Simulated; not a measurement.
```xyz
8

C     1.1509   -1.4572   -0.0266
Al    1.4485    0.1916    1.3144
N     0.8467   -1.5881    1.2865
Sn    0.8759    0.3151   -1.2929
H     1.1561   -2.4390    1.7534
H     1.6953   -2.2829   -0.5221
H     2.3457    0.7344    2.4900
H     0.1201    0.9300    0.5230
```

Geometry: PBE0-D3(BJ)/def2-SVP; core potentials replace the inner electrons of Sn.

Method: isolated molecule in a Gaussian basis; Kohn-Sham density functional theory, functional PBE0.

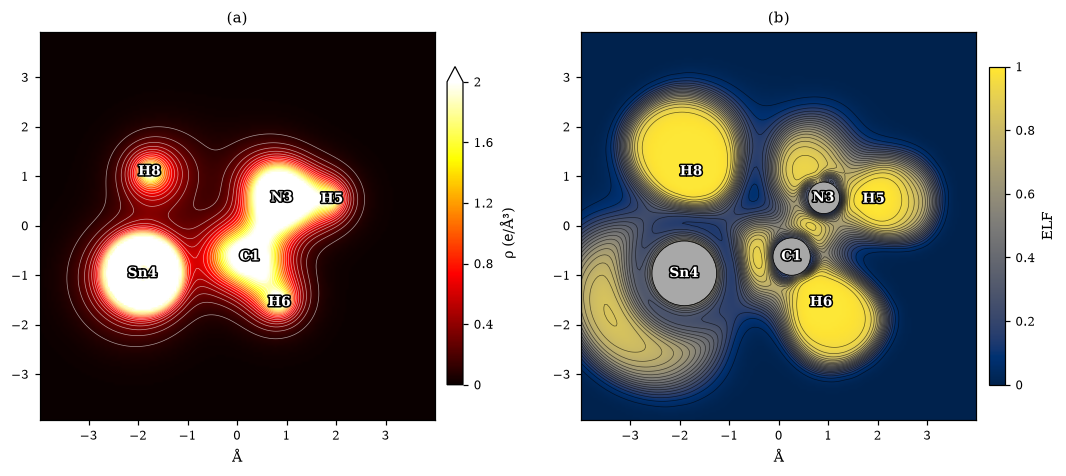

CH4AlNSn. (a) electron density; (b) ELF on the plane of atoms C1, Sn4 and H8. Grey discs cover the atomic cores in the ELF map.

Describe what can be read from this map.

The section cuts through C, N, Sn and H sites.
C–N (1.35 Å): ρ at the midpoint is about 2.4 e/Å³; the ELF peaks at about 0.90 between the atoms: localised, covalent bonding.
C–Sn (2.20 Å): ρ at the midpoint is about 0.61 e/Å³; the ELF peaks at about 0.90 in the valence shell of C, 0.7 Å from its nucleus, and drops to about 0.15 between the two atoms.
N–H (1.02 Å): ρ is about 2.9 e/Å³ halfway; the ELF climbs to about 1 towards the hydrogen, as it does in any bond to H: an ordinary covalent bond to hydrogen.
C–H (1.11 Å): ρ at the midpoint is about 2 e/Å³; the ELF climbs to about 1 towards the hydrogen; a covalent bond by its length.

Cost: the run behind this (8 atoms in its input) took 31 s on one thread of AMD EPYC (Zen 3). Command: `dft run input.yaml --threads 1 --pin off --max-ram 2610MiB --events-out events.jsonl --progress --plain --runs-dir runs`. The host was shared, so the time is rough. The program was a development build.
